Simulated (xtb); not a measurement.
## Geometry relaxation, with input and output: CH₃F₃Si (charge −1) (part 1 of 4)

System: CH₃F₃Si, charge −1, multiplicity 2.
Method: GFN2-xTB, GBSA solvent methanol (xtb 6.7.1).

The geometry comes from this level: GFN2-xTB.

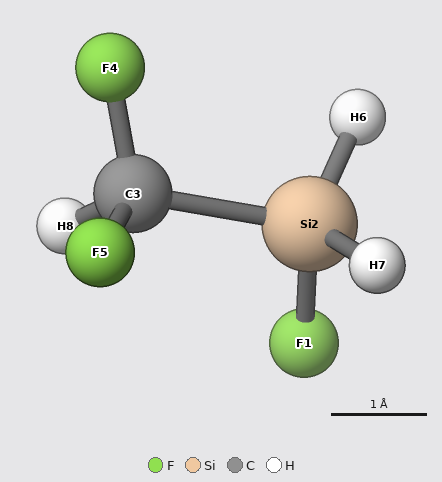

*The starting structure (ball-and-stick view, seen at a tilt; atoms are numbered from 1 in the order of the input).*

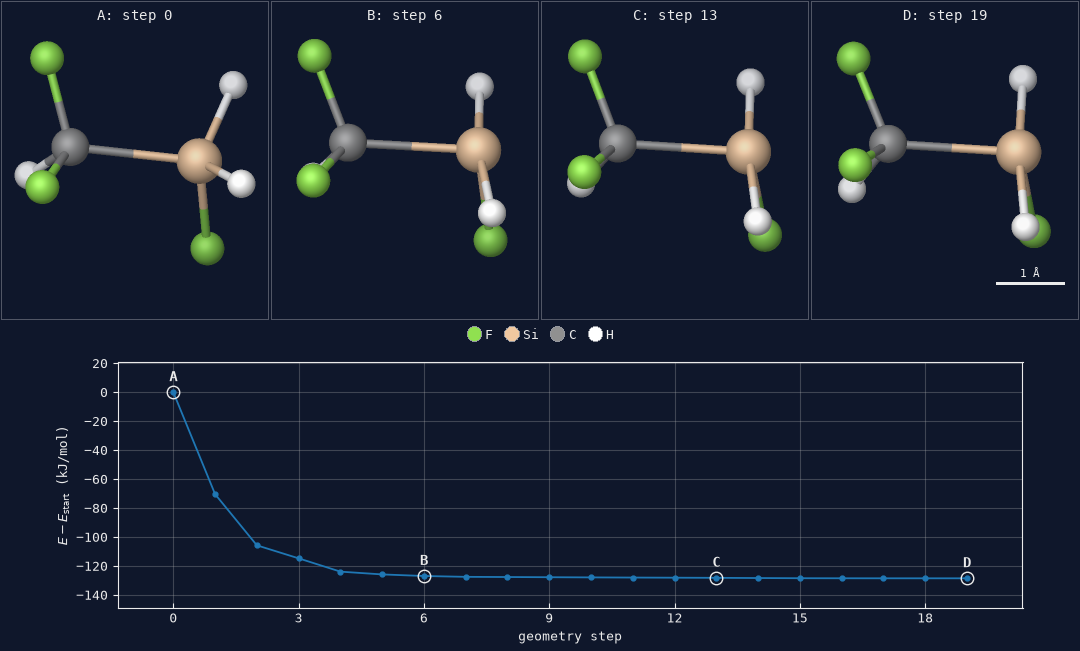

*Frames of the relaxation (ball-and-stick view, seen at a tilt) above the curves, on which the letters mark them (steps are counted from 0).*

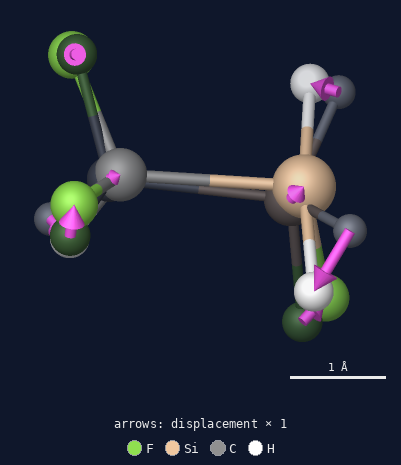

*Start (faint) and end (solid) with the displacements as pink arrows, at true length (ball-and-stick view, seen at a tilt). The two geometries are laid on each other by the best rigid fit.*

After 19 geometry steps the energy has fallen by 128.5 kJ/mol. The largest move after the best rigid fit is that of H7, 0.75 Å. Largest moves by element: H 0.75 Å, F 0.37 Å, Si 0.25 Å, C 0.15 Å. Distances before and after: F1–Si2 1.607 → 1.697 Å, Si2–H6 1.450 → 1.531 Å, C3–F4 1.363 → 1.382 Å, Si2–C3 1.937 → 1.943 Å. Among the angles that change: H6–Si2–H7 119.5° → 173.5°, F1–Si2–H6 106.7° → 88.8°, C3–Si2–H7 109.8° → 93.2°. (Atoms are counted from 1 in the order of the input.)

The input that produced these results follows, with the program's output.

## The input (coord)
```
$coord
     -2.764234683319      1.601958630368      2.200491585820  f
     -0.070486784449      0.247724197677      1.838722416522  si
      0.117163019727     -0.327943071668     -1.770881248648  c
      1.408034935459     -2.491736176148     -2.305390282998  f
      1.409395538268      1.567206566936     -2.942265781520  f
     -0.225349840362     -2.171200830889      3.115874920589  h
      1.848511197848      2.049804824643      2.592477475852  h
     -1.723033383173     -0.475814140920     -2.729010188356  h
$end
```

Command:
```bash
xtb coord --gfn2 --chrg -1 -u 1 --gbsa methanol --norestart --opt tight | tee xtb.out
```

## Log
```
* xtb version 6.7.1
   ID    Z sym.   atoms
    1    9 f      1, 4, 5
    2   14 si     2
    3    6 c      3
    4    1 h      6-8

           -------------------------------------------------
          |                Calculation Setup                |
           -------------------------------------------------

          program call               : xtb coord --gfn2 --chrg -1 -u 1 --gbsa methanol --norestart --opt tight
          coordinate file            : coord
          omp threads                :                     1

           -------------------------------------------------
          |                 G F N 2 - x T B                 |
           -------------------------------------------------

      * Hamiltonian:
        H0-scaling (s, p, d)           1.850000    2.230000    2.230000
        zeta-weighting                 0.500000
      * Dispersion:
        s8                             2.700000
        a1                             0.520000
        a2                             5.000000
        s9                             5.000000
      * Repulsion:
        kExp                           1.500000    1.000000
        rExp                           1.000000
      * Coulomb:
        alpha                          2.000000
        third order                    shell-resolved
        anisotropic                    true
        a3                             3.000000
        a5                             4.000000
        cn-shift                       1.200000
        cn-exp                         4.000000
        max-rad                        5.000000

      * Solvation model:               GBSA
        Solvent                        methanol
        Parameter file                 internal GFN2-xTB/GBSA
        Dielectric constant                3.2700E+01
        Reference state                gsolv [1 M gas/solution]
        Free energy shift                  3.3569E-03 Eh       2.1065E+00 kcal/mol
        Temperature                        2.9815E+02 K
        Density                            7.9200E-01 kg/L
        Solvent mass                       3.2040E+01 g/mol
        Interaction kernel             Still
        Born radius scaling (c1)           1.6087E+00
        Born radii integrator          GBOBC
        Born offset                        5.6550E-04 a0       1.0686E-03 AA
        H-bond correction              true
        Ion screening                  false
        Surface tension                    1.0000E-05 Eh       1.5569E+01 dyn/cm
        Grid points                               230 per atom

          ...................................................
          :                      SETUP                      :
          :.................................................:
          :  # basis functions                  29          :
          :  # atomic orbitals                  28          :
          :  # shells                           14          :
          :  # electrons                        33          :
          :  max. iterations                   250          :
          :  Hamiltonian                  GFN2-xTB          :
          :  restarted?                      false          :
          :  GBSA solvation                   true          :
          :  PC potential                    false          :
          :  electronic temp.          300.0000000     K    :
          :  accuracy                    1.0000000          :
          :  -> integral cutoff          0.2500000E+02      :
          :  -> integral neglect         0.1000000E-07      :
          :  -> SCF convergence          0.1000000E-05 Eh   :
          :  -> wf. convergence          0.1000000E-03 e    :
          :  Broyden damping             0.4000000          :
          :  net charge                         -1          :
          :  unpaired electrons                  1          :
          ...................................................

 iter      E             dE          RMSdq      gap      omega  full diag
   1    -19.8667423 -0.198667E+02  0.110E+01    0.15       0.0  T
   2    -19.9033998 -0.366575E-01  0.940E+00    0.22       1.0  T
   3    -19.9064717 -0.307196E-02  0.470E+00    0.54       1.0  T
   4    -19.9079350 -0.146327E-02  0.116E+00    0.79       1.0  T
   5    -19.9087676 -0.832637E-03  0.621E-01    0.82       1.0  T
   6    -19.9088145 -0.468117E-04  0.271E-01    0.84       1.0  T
   7    -19.9088202 -0.575734E-05  0.175E-01    0.84       1.0  T
   8    -19.9088320 -0.117346E-04  0.716E-02    0.83       1.0  T
   9    -19.9088327 -0.769348E-06  0.434E-02    0.83       1.0  T
  10    -19.9088328 -0.120093E-06  0.888E-03    0.83       4.0  T
  11    -19.9088330 -0.138018E-06  0.150E-03    0.83      23.6  T
  12    -19.9088330 -0.164533E-09  0.753E-04    0.83      46.9  T
  13    -19.9088330 -0.161887E-09  0.112E-04    0.83     314.8  T

   *** convergence criteria satisfied after 13 iterations ***

         #    Occupation            Energy/Eh            Energy/eV
      -------------------------------------------------------------
         1        2.0000           -0.8115655             -22.0838
       ...           ...                  ...                  ...
        11        2.0000           -0.4669121             -12.7053
        12        2.0000           -0.4632614             -12.6060
        13        2.0000           -0.4603068             -12.5256
        14        2.0000           -0.4495116             -12.2318
        15        2.0000           -0.3866167             -10.5204
        16        2.0000           -0.3665793              -9.9751
        17        1.0000           -0.1241146              -3.3773 (HOMO)
        18        0.0000           -0.0937483              -2.5510 (LUMO)
        19                         -0.0712545              -1.9389
        20                          0.0379223               1.0319
        21                          0.0496146               1.3501
        22                          0.1319101               3.5895
       ...                                ...                  ...
        28                          0.9551522              25.9910
      -------------------------------------------------------------
                  HL-Gap            0.0303663 Eh            0.8263 eV
             Fermi-level           -0.1771392 Eh           -4.8202 eV

 SCC (total)                   0 d,  0 h,  0 min,  0.005 sec
 SCC setup                      ...        0 min,  0.000 sec (  4.794%)
 Dispersion                     ...        0 min,  0.000 sec (  0.731%)
 classical contributions        ...        0 min,  0.000 sec (  0.172%)
 integral evaluation            ...        0 min,  0.001 sec ( 11.977%)
 iterations                     ...        0 min,  0.003 sec ( 57.215%)
 molecular gradient             ...        0 min,  0.001 sec ( 22.519%)
 printout                       ...        0 min,  0.000 sec (  2.235%)

         :::::::::::::::::::::::::::::::::::::::::::::::::::::
         ::                     SUMMARY                     ::
         :::::::::::::::::::::::::::::::::::::::::::::::::::::
         :: total energy             -19.834257347896 Eh    ::
         :: w/o Gsasa/hb/shift       -19.833559278541 Eh    ::
         :: gradient norm              0.124430729200 Eh/a0 ::
         :: HOMO-LUMO gap              0.826309450740 eV    ::
         ::.................................................::
         :: SCC energy               -19.908831572636 Eh    ::
         :: -> isotropic ES            0.146618409489 Eh    ::
         :: -> anisotropic ES          0.000994865074 Eh    ::
         :: -> anisotropic XC         -0.022583775559 Eh    ::
         :: -> dispersion             -0.004852519940 Eh    ::
         :: -> Gsolv                  -0.086182680531 Eh    ::
         ::    -> Gelec               -0.085484611176 Eh    ::
         ::    -> Gsasa               -0.002230740195 Eh    ::
         ::    -> Ghb                 -0.001824258682 Eh    ::
         ::    -> Gshift               0.003356929523 Eh    ::
         :: repulsion energy           0.074574224740 Eh    ::
         :: add. restraining           0.000000000000 Eh    ::
         :: total charge              -1.000000000000 e     ::
         :::::::::::::::::::::::::::::::::::::::::::::::::::::

      -----------------------------------------------------------
     |                   =====================                   |
     |                        A N C O P T                        |
     |                   =====================                   |
     |               Approximate Normal Coordinate               |
     |                Rational Function Optimizer                |
      -----------------------------------------------------------

          ...................................................
          :                      SETUP                      :
          :.................................................:
          :   optimization level             tight          :
          :   max. optcycles                   200          :
          :   ANC micro-cycles                  20          :
          :   degrees of freedom                18          :
          :.................................................:
          :   RF solver                   davidson          :
          :   write xtbopt.log                true          :
          :   linear?                        false          :
          :   energy convergence         0.1000000E-05 Eh   :
          :   grad. convergence          0.8000000E-03 Eh/α :
          :   maximum RF displ.          1.0000000          :
          :   Hlow (freq-cutoff)         0.1000000E-01      :
          :   Hmax (freq-cutoff)         5.0000000          :
          :   S6 in model hess.         20.0000000          :
          ...................................................

generating ANC from exact Hessian ...
Using Lindh-Hessian (1995)
 Shifting diagonal of input Hessian by    2.6350284258492345E-003
 Lowest  eigenvalues of input Hessian
    0.000000    0.000000    0.000000    0.000000    0.000000    0.000000
    0.010000    0.013980    0.018721    0.027609    0.040827    0.042671
    0.063910    0.078675    0.132817    0.163048    0.189633    0.307662
 Highest eigenvalues
    0.502615    0.704670    0.951903    1.333988    1.526444    1.625041

........................................................................
.............................. CYCLE    1 ..............................
........................................................................

 iter      E             dE          RMSdq      gap      omega  full diag
   1    -19.9088330 -0.199088E+02  0.404E-05    0.83       0.0  T
   2    -19.9088330 -0.248690E-12  0.263E-05    0.83    1346.4  T
   3    -19.9088330  0.426326E-13  0.747E-06    0.83    4731.8  T
     SCC iter.                  ...        0 min,  0.001 sec
     gradient                   ...        0 min,  0.001 sec
 * total energy  :   -19.8342573 Eh     change       -0.1942979E-10 Eh
   gradient norm :     0.1244307 Eh/α   predicted     0.0000000E+00 (-100.00%)
   displ. norm   :     0.5357451 α      lambda       -0.3211047E-01
   maximum displ.:     0.4203048 α      in ANC's #7, #4, #6, ...

........................................................................
.............................. CYCLE    2 ..............................
........................................................................

 iter      E             dE          RMSdq      gap      omega  full diag
   1    -19.9244279 -0.199244E+02  0.145E+00    1.50       0.0  T
   2    -19.9247102 -0.282327E-03  0.924E-01    1.47       1.0  T
   3    -19.9247246 -0.143590E-04  0.219E-01    1.44       1.0  T
   4    -19.9247440 -0.194762E-04  0.105E-01    1.44       1.0  T
   5    -19.9247426  0.146208E-05  0.415E-02    1.43       1.0  T
   6    -19.9247452 -0.264386E-05  0.126E-02    1.43       2.8  T
   7    -19.9247452 -0.169627E-07  0.425E-03    1.43       8.3  T
   8    -19.9247452 -0.208664E-08  0.267E-03    1.43      13.2  T
   9    -19.9247452 -0.283679E-08  0.871E-04    1.43      40.6  T
  10    -19.9247452 -0.161311E-09  0.118E-04    1.43     300.2  T
     SCC iter.                  ...        0 min,  0.002 sec
     gradient                   ...        0 min,  0.001 sec
 * total energy  :   -19.8610706 Eh     change       -0.2681322E-01 Eh
   gradient norm :     0.0673089 Eh/α   predicted    -0.2066345E-01 ( -22.94%)
   displ. norm   :     0.6640839 α      lambda       -0.2461337E-01
   maximum displ.:     0.4422013 α      in ANC's #7, #4, #6, ...

........................................................................
.............................. CYCLE    3 ..............................
........................................................................

 iter      E             dE          RMSdq      gap      omega  full diag
   1    -19.9242254 -0.199242E+02  0.228E+00    2.12       0.0  T
   2    -19.9245790 -0.353687E-03  0.152E+00    2.09       1.0  T
   3    -19.9246427 -0.636968E-04  0.305E-01    2.06       1.0  T
   4    -19.9246631 -0.203335E-04  0.170E-01    2.05       1.0  T
   5    -19.9246633 -0.245209E-06  0.394E-02    2.04       1.0  T
   6    -19.9246654 -0.208283E-05  0.226E-02    2.04       1.6  T
   7    -19.9246655 -0.696583E-07  0.644E-03    2.04       5.5  T
   8    -19.9246655 -0.404108E-08  0.325E-03    2.04      10.9  T
   9    -19.9246655 -0.879900E-08  0.149E-03    2.04      23.8  T
  10    -19.9246655 -0.517815E-09  0.295E-04    2.04     120.0  T
  11    -19.9246655 -0.380815E-10  0.692E-05    2.04     511.1  T
     SCC iter.                  ...        0 min,  0.002 sec
     gradient                   ...        0 min,  0.001 sec
 * total energy  :   -19.8745199 Eh     change       -0.1344937E-01 Eh
   gradient norm :     0.0247382 Eh/α   predicted    -0.1773402E-01 (  31.86%)
   displ. norm   :     0.3363879 α      lambda       -0.3905067E-02
   maximum displ.:     0.2409294 α      in ANC's #3, #4, #6, ...

........................................................................
.............................. CYCLE    4 ..............................
........................................................................
```

The xtb run behind this (8 atoms in its input) took 0.09 s of wall time on one thread of Arm Neoverse V1. The host was shared with other jobs, which can slow a run.
